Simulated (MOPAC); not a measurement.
# One shape, several levels: NiP2HBrF6 (trans-NiH(PF3)2Br)

Aim: a comparison of 4 runs (PM6, PM6-D3H4, PM6-DH2, PM7) of NiP2HBrF6 (trans-NiH(PF3)2Br). 

Program for the calculation: MOPAC 23.2.5.

6 further runs of the same task are left out: 1 that didn't finish, 5 set aside as unsound or not needed.

## (1) The structure to begin with

NiP2HBrF6: 11 atoms, total charge 0, spin state singlet. As SMILES, `[H][Ni]([Br])(<-[P](F)(F)F)<-[P](F)(F)F`. The shape comes from GFN2-xTB, which is rough for such elements, and wasn't checked as a minimum.

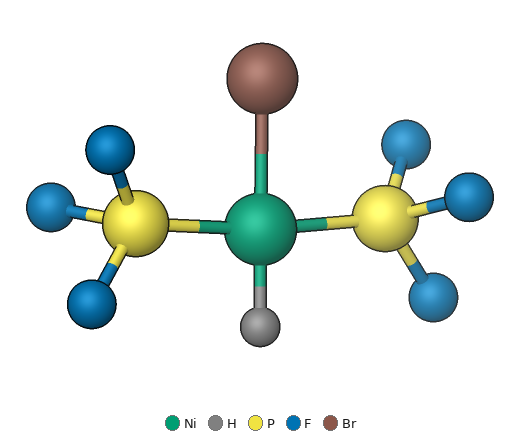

The structure, seen from a chosen angle (nickel teal, hydrogen grey, phosphorus yellow, fluorine blue, bromine brown).

## (2) Energy and forces at PM6 (run 1)

File calc.mop:

```
PM6 1SCF BONDS GRADIENTS DISP AUX(PRECISION=6) THREADS=1
trans-NiH(PF3)2Br, PM6

Ni     0.193200 1    -0.002320 1     0.005910 1
H      1.633290 1    -0.004200 1     0.003090 1
P      0.072440 1     2.070600 1    -0.053320 1
F     -0.972090 1     2.840140 1    -0.930480 1
F      1.267420 1     3.041040 1    -0.419690 1
F     -0.280520 1     2.785030 1     1.300440 1
Br    -2.027240 1     0.025180 1     0.005910 1
P      0.071120 1    -2.075160 1     0.057620 1
F     -1.057130 1    -2.859960 1     0.809130 1
F      1.227290 1    -3.032830 1     0.551090 1
F     -0.127770 1    -2.787520 1    -1.329710 1
```

Started as:

```
$ mopac calc.mop
```

calc.out:

```text
MOPAC v23.2.5
PM6 CALCULATION RESULTS
[...]
           Empirical Formula: H Ni P2 F6 Br  =    11 atoms
      MOLECULAR POINT GROUP   :   C2
[...]
     SCF FIELD WAS ACHIEVED
[...]
                              SUM =       -471.57167 KCAL/MOL = FINAL HEAT OF FORMATION
          TOTAL ENERGY            =      -3851.44973 EV
          ELECTRONIC ENERGY       =     -12948.59447 EV
          CORE-CORE REPULSION     =       9097.14474 EV
          COSMO AREA              =        184.12 SQUARE ANGSTROMS
          COSMO VOLUME            =        184.70 CUBIC ANGSTROMS
          GRADIENT NORM           =        307.23245          =       92.63407 PER ATOM
          IONIZATION POTENTIAL    =          9.565302 EV
          HOMO LUMO ENERGIES (EV) =         -9.565 -0.912
          NO. OF FILLED LEVELS    =         35
          MOLECULAR WEIGHT        =        315.5598         POINT GROUP:  C2
[...]
              NET ATOMIC CHARGES AND DIPOLE CONTRIBUTIONS
  ATOM NO.   TYPE          CHARGE      No. of ELECS.   s-Pop       p-Pop       d-Pop
    1         Ni          -0.248224       10.2482     0.90976     0.35664     8.98182
    2          H          -0.038567        1.0386     1.03857
    3          P           1.378219        3.6218     1.37975     2.18122     0.06081
    4          F          -0.313483        7.3135     1.96457     5.34891
    5          F          -0.366726        7.3667     1.96567     5.40106
    6          F          -0.322807        7.3228     1.96494     5.35787
    7         Br          -0.465348        7.4653     1.98437     5.47514     0.00584
    8          P           1.378231        3.6218     1.38306     2.17827     0.06044
    9          F          -0.313817        7.3138     1.96461     5.34921
   10          F          -0.362067        7.3621     1.96550     5.39657
   11          F          -0.325410        7.3254     1.96506     5.36035
 DIPOLE           X         Y         Z       TOTAL
 POINT-CHG.     4.274    -0.092     0.032     4.275
 HYBRID        -1.256    -0.005    -0.008     1.257
 SUM            3.017    -0.097     0.024     3.019
[...]
 * JOB ENDED NORMALLY *
[...]
```

It took 0.06 s on 1 thread of Arm Neoverse N1, shared host.

## (3) Energy and forces at PM6-D3H4 (run 2)

File input.mop:

```
PM6-D3H4 1SCF BONDS GRADIENTS DISP THREADS=1 AUX(PRECISION=6)
BrF6HNiP2 charge 0

Ni     0.193200 1    -0.002320 1     0.005910 1
H      1.633290 1    -0.004200 1     0.003090 1
P      0.072440 1     2.070600 1    -0.053320 1
F     -0.972090 1     2.840140 1    -0.930480 1
F      1.267420 1     3.041040 1    -0.419690 1
F     -0.280520 1     2.785030 1     1.300440 1
Br    -2.027240 1     0.025180 1     0.005910 1
P      0.071120 1    -2.075160 1     0.057620 1
F     -1.057130 1    -2.859960 1     0.809130 1
F      1.227290 1    -3.032830 1     0.551090 1
F     -0.127770 1    -2.787520 1    -1.329710 1
```

Started as:

```
$ mopac input.mop
```

input.out:

```text
MOPAC v23.2.5
PM6-D3H4 CALCULATION RESULTS
[...]
           Empirical Formula: H Ni P2 F6 Br  =    11 atoms
      MOLECULAR POINT GROUP   :   C2
[...]
     SCF FIELD WAS ACHIEVED
[...]
                              SUM =       -472.50911 KCAL/MOL = FINAL HEAT OF FORMATION
          TOTAL ENERGY            =      -3851.44973 EV
          ELECTRONIC ENERGY       =     -12948.59447 EV
          CORE-CORE REPULSION     =       9097.14474 EV
          COSMO AREA              =        184.12 SQUARE ANGSTROMS
          COSMO VOLUME            =        184.70 CUBIC ANGSTROMS
          GRADIENT NORM           =        307.17636          =       92.61716 PER ATOM
          IONIZATION POTENTIAL    =          9.565302 EV
          HOMO LUMO ENERGIES (EV) =         -9.565 -0.912
          NO. OF FILLED LEVELS    =         35
          MOLECULAR WEIGHT        =        315.5598         POINT GROUP:  C2
[...]
              NET ATOMIC CHARGES AND DIPOLE CONTRIBUTIONS
  ATOM NO.   TYPE          CHARGE      No. of ELECS.   s-Pop       p-Pop       d-Pop
    1         Ni          -0.248224       10.2482     0.90976     0.35664     8.98182
    2          H          -0.038567        1.0386     1.03857
    3          P           1.378219        3.6218     1.37975     2.18122     0.06081
    4          F          -0.313483        7.3135     1.96457     5.34891
    5          F          -0.366726        7.3667     1.96567     5.40106
    6          F          -0.322807        7.3228     1.96494     5.35787
    7         Br          -0.465348        7.4653     1.98437     5.47514     0.00584
    8          P           1.378231        3.6218     1.38306     2.17827     0.06044
    9          F          -0.313817        7.3138     1.96461     5.34921
   10          F          -0.362067        7.3621     1.96550     5.39657
   11          F          -0.325410        7.3254     1.96506     5.36035
 DIPOLE           X         Y         Z       TOTAL
 POINT-CHG.     4.274    -0.092     0.032     4.275
 HYBRID        -1.256    -0.005    -0.008     1.257
 SUM            3.017    -0.097     0.024     3.019
[...]
 * JOB ENDED NORMALLY *
[...]
```

Wall time 0.06 s (1 thread of Arm Neoverse N1, shared host).

Run 3 isn't shown in full; the table further down has it.

## (4) Energy and forces at PM7 (run 4)

File job.mop:

```
PM7 1SCF DISP GRADIENTS BONDS AUX(PRECISION=9) THREADS=1
trans-NiH(PF3)2Br, PM7

Ni 0.193200 1 -0.002320 1 0.005910 1
H 1.633290 1 -0.004200 1 0.003090 1
P 0.072440 1 2.070600 1 -0.053320 1
F -0.972090 1 2.840140 1 -0.930480 1
F 1.267420 1 3.041040 1 -0.419690 1
F -0.280520 1 2.785030 1 1.300440 1
Br -2.027240 1 0.025180 1 0.005910 1
P 0.071120 1 -2.075160 1 0.057620 1
F -1.057130 1 -2.859960 1 0.809130 1
F 1.227290 1 -3.032830 1 0.551090 1
F -0.127770 1 -2.787520 1 -1.329710 1
```

Started as:

```
$ mopac job.mop
```

job.out:

```text
MOPAC v23.2.5
PM7 CALCULATION RESULTS
[...]
           Empirical Formula: H Ni P2 F6 Br  =    11 atoms
      MOLECULAR POINT GROUP   :   C2
[...]
     SCF FIELD WAS ACHIEVED
[...]
                              SUM =       -450.09456 KCAL/MOL = FINAL HEAT OF FORMATION
          TOTAL ENERGY            =      -3767.76889 EV
          ELECTRONIC ENERGY       =     -12128.36571 EV
          CORE-CORE REPULSION     =       8360.59682 EV
          COSMO AREA              =        184.12 SQUARE ANGSTROMS
          COSMO VOLUME            =        184.70 CUBIC ANGSTROMS
          GRADIENT NORM           =        171.17238          =       51.61041 PER ATOM
          IONIZATION POTENTIAL    =          7.553288 EV
          HOMO LUMO ENERGIES (EV) =         -7.553 -1.806
          NO. OF FILLED LEVELS    =         35
          MOLECULAR WEIGHT        =        315.5598         POINT GROUP:  C2
[...]
              NET ATOMIC CHARGES AND DIPOLE CONTRIBUTIONS
  ATOM NO.   TYPE          CHARGE      No. of ELECS.   s-Pop       p-Pop       d-Pop
    1         Ni           0.505450        9.4946     0.80386     0.53776     8.15293
    2          H          -0.145163        1.1452     1.14516
    3          P           0.620978        4.3790     1.83924     2.43680     0.10298
    4          F          -0.239460        7.2395     1.95135     5.28811
    5          F          -0.266825        7.2668     1.95209     5.31473
    6          F          -0.197935        7.1979     1.95330     5.24463
    7         Br          -0.202807        7.2028     1.93327     5.26546     0.00408
    8          P           0.625955        4.3740     1.83878     2.43288     0.10239
    9          F          -0.249216        7.2492     1.95100     5.29822
   10          F          -0.256564        7.2566     1.95215     5.30441
   11          F          -0.194413        7.1944     1.95354     5.24087
 DIPOLE           X         Y         Z       TOTAL
 POINT-CHG.     1.368    -0.138    -0.014     1.375
 HYBRID         0.056     0.003    -0.000     0.056
 SUM            1.423    -0.136    -0.014     1.430
[...]
 * JOB ENDED NORMALLY *
[...]
```

Wall time 0.44 s (1 thread of Arm Neoverse N1, shared host).

## (5) The series

| run | level | task | keywords | heat of formation (kcal/mol) | dipole moment (D) | HOMO energy (eV) | LUMO energy (eV) | wall time |
| --- | --- | --- | --- | --- | --- | --- | --- | --- |
| 1 | PM6 | gradient | BONDS DISP | -471.57 | 3.02 | -9.56 | -0.91 | 0.06 s |
| 2 | PM6-D3H4 | gradient | BONDS DISP | -472.51 | 3.02 | -9.56 | -0.91 | 0.06 s |
| 3 | PM6-DH2 (COSMO thf) | energy | BONDS | -481.24 | 4.31 | -9.55 | -0.65 | 0.32 s |
| 4 | PM7 | gradient | BONDS DISP | -450.09 | 1.43 | -7.55 | -1.81 | 0.44 s |

## (6) Outcome

| quantity | value |
| --- | --- |
| run 4: total energy | -138.46295 Eh |
| run 4: dipole moment | 1.43 D |
| run 4: HOMO energy | -7.55 eV |
| run 4: LUMO energy | -1.81 eV |
| run 4: HOMO–LUMO gap | 5.75 eV |
| run 4: dispersion energy | -4.70 kJ/mol |
| run 4: heat of formation at this unrelaxed shape | -450.1 kcal/mol |
| run 4: largest force on an atom | 4.905 eV/Å |

The dipole moment (its size) runs from 1.43 D (PM7) to 4.31 D (PM6-DH2). The two ends differ in method and solvent. The HOMO–LUMO gap runs from 5.75 eV (PM7) to 8.90 eV (PM6-DH2). Force-field and semi-empirical energies have zeros of their own, so their totals don't compare. All runs together took 0.88 s, the longest 0.44 s.
